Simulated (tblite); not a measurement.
Molecular dynamics, with input and output: C₅H₉N

C₅H₉N (1-piperideine), SMILES C1=NCCCC1, computed with GFN2-xTB Langevin dynamics, gas phase (tblite 0.8.0).

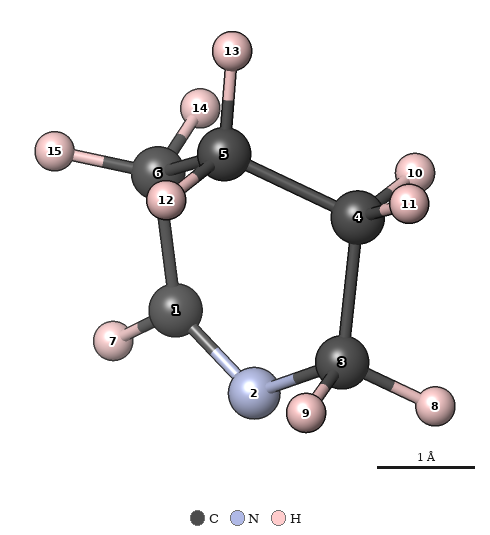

**Figure 1.** The structure as given in the input (ball-and-stick view, seen at a tilt; atoms are numbered from 1 in the order of the input). Bond lengths as drawn: C–C 1.50 to 1.53 Å, C–H 1.09 to 1.10 Å and C–N 1.25 to 1.44 Å.

Input file
```
{"job": {"dt": 1.5, "steps": 5000, "equilibration": 400, "friction": 0.005, "h_mass": 4.0, "temperature": 350, "xc": "GFN2-xTB", "basis": "xTB", "kind": "md"}, "charge": 0, "multiplicity": 1}
C      1.135316    -1.087819     0.208208
N      0.034097    -1.652984     0.412700
C     -1.200162    -0.923774     0.297752
C     -1.052156     0.599147     0.297439
C      0.072922     0.993234    -0.654974
C      1.370417     0.346451    -0.174617
H      2.020686    -1.705594     0.324471
H     -1.836313    -1.253846     1.125160
H     -1.677598    -1.261632    -0.629145
H     -0.806718     0.938929     1.306308
H     -1.994126     1.062281     0.000599
H     -0.162586     0.633552    -1.659618
H      0.179324     2.078928    -0.701787
H      1.755915     0.872650     0.704930
H      2.143326     0.392435    -0.945073
```

The first line tells a small driver script what to run in tblite; the rest is the geometry in Å.

Run on 1 CPU thread, shared host.

Launch command:
```bash
OMP_NUM_THREADS=1 python <driver script> task.json out
```

The program's output
```
t/fs     T/K   E - E0/eV
     0.0    336.2    -0.0000
   337.5    215.0     0.5507
   675.0    339.6     0.5992
  1012.5    313.5     0.5997
  1350.0    362.4     0.4056
  1687.5    325.1     0.5237
  2025.0    290.3     0.8436
  2362.5    281.4     0.5900
  2700.0    278.4     0.6401
  3037.5    483.0     0.4804
  3375.0    300.7     0.4697
  3712.5    446.0     0.8868
  4050.0    374.8     0.6755
  4387.5    393.5     0.7150
  4725.0    392.5     0.8482
  5062.5    479.8     0.5632
  5400.0    503.6     0.8367
  5737.5    363.1     0.6120
  6075.0    474.8     0.6737
  6412.5    287.4     0.7978
  6750.0    510.3     0.8046
  7087.5    415.4     0.5452
  7425.0    380.5     0.6738
  7762.5    388.5     0.5171
  8100.0    347.9     0.9239
```

Trajectory as extended XYZ (Å, eV, eV/Å), 7 of the 25 frames kept, from step=0 to step=5400
```
15
Properties=species:S:1:pos:R:3:forces:R:3 step=0 time_fs=0.0 energy=-495.40229 temperature=336.2
C     1.1353   -1.0878    0.2082   -0.0030   0.0000   0.0010
N     0.0341   -1.6530    0.4127    0.0020   0.0030   0.0010
C    -1.2002   -0.9238    0.2978   -0.0020  -0.0020  -0.0010
C    -1.0522    0.5991    0.2974    0.0010  -0.0010   0.0000
C     0.0729    0.9932   -0.6550    0.0010  -0.0010   0.0000
C     1.3704    0.3465   -0.1746   -0.0020   0.0000  -0.0010
H     2.0207   -1.7056    0.3245    0.0000  -0.0010   0.0000
H    -1.8363   -1.2538    1.1252    0.0020   0.0010  -0.0010
H    -1.6776   -1.2616   -0.6291   -0.0010   0.0000  -0.0010
H    -0.8067    0.9389    1.3063    0.0000   0.0010   0.0030
H    -1.9941    1.0623    0.0006    0.0000   0.0000  -0.0010
H    -0.1626    0.6336   -1.6596   -0.0010   0.0000   0.0000
H     0.1793    2.0789   -0.7018    0.0010   0.0000   0.0000
H     1.7559    0.8727    0.7049   -0.0010  -0.0010  -0.0010
H     2.1433    0.3924   -0.9451    0.0000   0.0010   0.0010
15
Properties=species:S:1:pos:R:3:forces:R:3 step=900 time_fs=1350.0 energy=-494.99664 temperature=362.4
C     0.7461   -0.1288   -0.6037   -1.2810   0.0680   1.8770
N     1.2663   -1.1845   -0.9683    0.8310  -1.8220  -0.6570
C     1.1723   -2.4110   -0.1998   -0.3960   1.6120   0.7270
C     0.6903   -2.1791    1.2440    0.3030   0.3800  -0.9720
C    -0.5241   -1.2877    1.2034   -1.1380  -0.9490   1.2630
C    -0.1331    0.0273    0.6409   -0.8690   1.3230  -0.8600
H     0.8982    0.7056   -1.2196    0.0860   1.1280  -0.6070
H     2.1165   -2.8662   -0.2495    1.7050  -0.4070   0.2260
H     0.5620   -3.1087   -0.7006   -1.2840  -0.5760  -0.7610
H     1.4708   -1.7010    1.8216    0.2550   0.2770   0.0800
H     0.4711   -3.0906    1.7086   -0.3180  -1.5120   0.6130
H    -1.3721   -1.6861    0.6154    0.6290  -0.3190  -0.0880
H    -0.9737   -1.1998    2.2289    0.5090   0.1730  -0.5340
H     0.3535    0.6529    1.4032   -0.1140   0.0480  -0.3950
H    -1.1293    0.4508    0.3382    1.0820   0.5760   0.0870
15
Properties=species:S:1:pos:R:3:forces:R:3 step=1800 time_fs=2700.0 energy=-494.76223 temperature=278.4
C     1.6043   -1.5559    0.0630    0.7180   0.2010  -0.0120
N     2.3437   -2.5855    0.1519   -1.2870   0.9590   0.8970
C     2.7904   -2.9161    1.4831    0.4340  -0.4490   0.2600
C     2.7472   -1.8656    2.5767    1.4070   1.8800  -0.0280
C     1.4501   -1.0645    2.5150   -0.0350   0.2370   1.0110
C     1.2692   -0.5436    1.1281    0.7350  -0.2050  -0.7100
H     1.3821   -1.1438   -0.9041   -0.2340  -0.4670  -0.6130
H     3.7923   -3.2525    1.3415    1.3150  -0.0290  -0.2220
H     2.3637   -3.8174    1.9109   -0.9930  -0.2790  -0.3810
H     3.6273   -1.0671    2.4731   -1.5480  -1.4230  -0.2850
H     2.9772   -2.2916    3.5531   -0.4460  -0.2470  -0.0200
H     0.5135   -1.5463    2.8484    0.6630  -0.4170  -0.1090
H     1.5828   -0.1980    3.1542   -0.1300   0.2050   0.4930
H     1.9512    0.2784    0.9231    0.6580   0.1750   0.0530
H     0.3365   -0.0468    1.0177   -1.2560  -0.1410  -0.3340
15
Properties=species:S:1:pos:R:3:forces:R:3 step=2700 time_fs=4050.0 energy=-494.72677 temperature=374.8
C     4.5198   -0.8194    3.2603    0.4460   1.1710   0.6540
N     4.3013   -2.0291    3.4664   -0.8410  -0.2530  -0.1300
C     3.0062   -2.3917    3.9141   -1.0430  -3.2780   0.6840
C     2.0175   -1.4748    4.6098    0.8850   1.3240  -0.3560
C     2.0644   -0.2298    3.6871   -0.4370   1.8570   2.3350
C     3.5218    0.3079    3.6130    0.6850   0.3170  -1.3870
H     5.5707   -0.6294    2.9514   -0.9250   0.4840   0.0730
H     3.1184   -3.2420    4.6277    0.5240   0.0650  -0.2530
H     2.4269   -2.9154    3.0815    0.8450   0.7750   0.3570
H     2.2869   -1.1996    5.6704    0.0860  -0.1990  -1.1060
H     1.0838   -2.0313    4.6718   -0.2270   0.4870  -0.2290
H     1.6848   -0.3924    2.7176   -0.3220  -0.5950  -1.0510
H     1.3881    0.5807    4.1452    0.8980  -0.7570  -0.5810
H     3.8072    0.7622    4.5660    0.0550  -0.2140  -0.0100
H     3.6850    1.1422    2.8281   -0.6290  -1.1840   1.0010
15
Properties=species:S:1:pos:R:3:forces:R:3 step=3600 time_fs=5400.0 energy=-494.56561 temperature=503.6
C     6.5017    0.1446    4.2204   -1.1860   1.9080  -1.2300
N     5.6632   -0.6539    4.6137   -2.0260  -3.6260   1.0100
C     4.3980   -0.9598    3.9210    0.7950   0.2810  -0.0770
C     3.8190    0.3250    3.4185    1.0070   1.7350  -2.2280
C     4.9412    0.9517    2.3885   -0.8610   1.5120   3.8720
C     6.1867    1.2557    3.2506   -0.0670  -0.5540  -0.1750
H     7.3150    0.2860    4.8471    1.7130   0.1040   0.7950
H     3.7012   -1.5668    4.5217    0.5070   0.4440   0.3180
H     4.6356   -1.5718    3.0414    0.1280  -0.1220   0.1350
H     3.5712    1.0666    4.2158    0.3080  -0.6530  -0.6300
H     2.9877    0.2077    2.7315   -0.5490  -0.2750   0.3940
H     5.1512    0.3621    1.5702    0.2420  -1.4980  -1.3920
H     4.5918    1.9272    2.0565   -0.3240  -0.0270  -0.2510
H     5.9076    2.0534    3.9493    0.3790   0.3520  -0.3700
H     7.0806    1.4735    2.6752   -0.0660   0.4190  -0.1710
15
Properties=species:S:1:pos:R:3:forces:R:3 step=4500 time_fs=6750.0 energy=-494.59767 temperature=510.3
C     6.9375   -1.4114    5.3193   -0.7150   0.0870  -0.8720
N     5.8127   -0.8483    5.3537    0.7980   0.8740  -0.7890
C     5.3980   -0.0129    4.2508   -1.1190  -0.4690  -0.4330
C     6.2542   -0.0469    2.9076   -0.6790  -0.3210  -0.0700
C     7.7489   -0.1131    3.3543   -1.5770  -0.2050  -1.0010
C     7.9231   -1.4015    4.1855   -2.2220   0.8870  -1.6360
H     7.0520   -2.0733    6.1242    0.7890  -0.8310   1.0100
H     5.3098    1.0142    4.5805    0.2860   0.3570   0.3090
H     4.3080   -0.3561    4.2473    1.0340   0.4000  -1.1420
H     6.0630    0.7829    2.1865    0.1370   0.1900   1.1870
H     5.9017   -0.8651    2.2682    0.4430  -0.6140   0.5090
H     8.4723    0.0249    2.5378   -0.3310  -0.7200  -0.0890
H     7.8205    0.8040    3.8728    0.5240   0.7900   1.4060
H     8.8995   -1.4279    4.5029    2.1440  -0.5990   0.8320
H     7.6498   -2.2127    3.4643    0.4890   0.1760   0.7790
15
Properties=species:S:1:pos:R:3:forces:R:3 step=5400 time_fs=8100.0 energy=-494.47835 temperature=347.9
C     7.9864   -0.8830    4.3447    2.8910   0.2950   0.7750
N     7.5001    0.1622    3.8803   -0.2540  -0.0440  -1.1980
C     6.2545    0.0817    3.2129   -1.8490   1.4200   2.1920
C     5.3728   -1.1795    3.5497    1.6470   0.1420  -1.9360
C     6.2642   -2.4753    3.4531   -1.0640   1.4130  -0.1490
C     7.4465   -2.2665    4.4006   -0.0180  -1.4020   1.2390
H     9.0671   -0.6118    4.6634   -1.4760  -1.2700   0.2130
H     6.3532    0.5368    2.2244    0.0710  -1.1260  -0.3440
H     5.6840    0.9019    3.7181   -0.0810  -0.0120  -0.1490
H     4.5795   -1.0758    2.8198   -0.2880  -0.7910  -0.2480
H     4.9278   -1.1036    4.5094   -0.0540   0.2050   0.9510
H     5.5975   -3.3455    3.6800    0.9820   0.4790  -0.3030
H     6.6687   -2.4518    2.4307   -0.2940  -0.6020   0.2040
H     8.2154   -3.0378    4.2818    0.3970   0.3030  -1.0010
H     7.2184   -2.5893    5.4485   -0.6100   0.9910  -0.2470
```

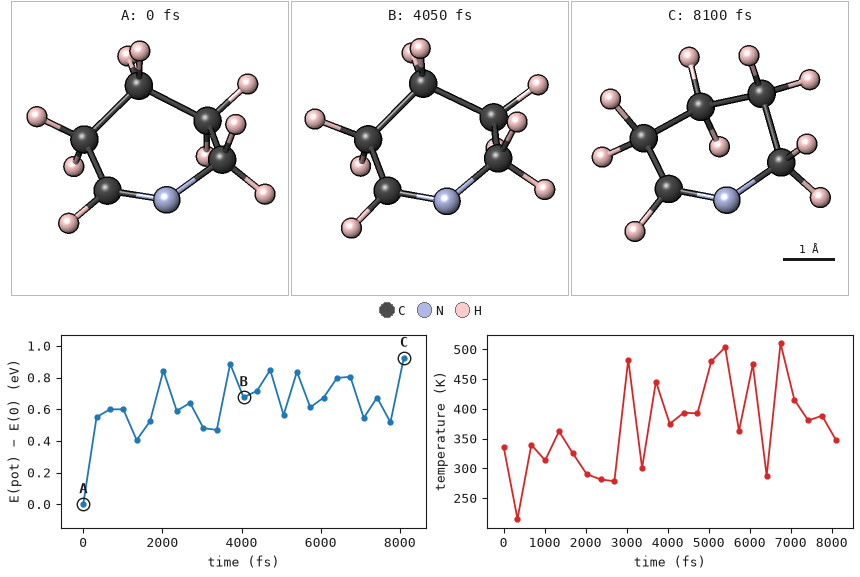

**Figure 2.** Frames of the molecular dynamics (ball-and-stick, seen at a tilt) above the curves, on which the letters mark them. The trajectory kept here has 25 frames over 8100 fs. The temperature starts at 336 K, ranges from 215 to 510 K and averages 409 K over the second half. The potential energy ends 0.924 eV above its first value. After an unweighted best fit of the last frame on the first, the root-mean-square displacement is 1.04 Å, and H10 has moved furthest (1.79 Å).

Key numbers

- outcome: finished
- mean temperature over the second half: 409 K
- trajectory: 25 frames kept, 8100 fs
- wall time: 23 s
- peak memory: 0.41 GiB

Hardware used: one thread of Arm Neoverse V1. The machine was shared with other jobs.
